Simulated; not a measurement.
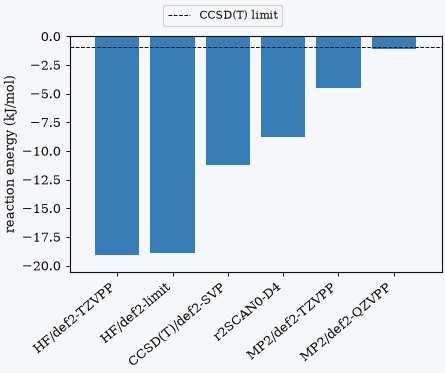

Electronic reaction energy of CH₄Cl₂GaN (C[NH][Ga]([Cl])[Cl]) + H₂O (O) → GaHOCl₂ ([OH][Ga]([Cl])[Cl]) + CH₅N (CN) (SMILES in brackets) at several levels (functionals in def2-TZVPP unless a basis is named), isolated molecules at PBE0-D4 triple-zeta geometries, minima by their frequencies, no zero-point or thermal terms. The line is frozen-core CCSD(T) at the basis limit (MP2 extrapolated from triple and quadruple zeta, plus CCSD(T) less MP2 in a smaller set). The distance of CCSD(T)/def2-SVP, MP2/def2-TZVPP and MP2/def2-QZVPP to the limit includes basis error. The limit lies 5.8 kJ/mol from CCSD(T)/def2-TZVPP, so the line itself is uncertain by a part of that.

### What range do the values span, the line included?

From −19.0 kJ/mol (HF/def2-TZVPP) to −0.9 kJ/mol (CCSD(T) limit).

### What do zero-point energy and temperature add?

Zero-point change 5.6 kJ/mol; at 298.15 K and 1 bar the CCSD(T) limit plus thermal terms gives an enthalpy of reaction of 1.1 and a free energy of −1.6 kJ/mol (harmonic PBE0-D4 modes, ideal gas).

Known limits of this run: no scalar relativity up to krypton; outer-core shells are correlated without core-valence functions, which makes the correlated values less sure; one conformer of each flexible molecule.
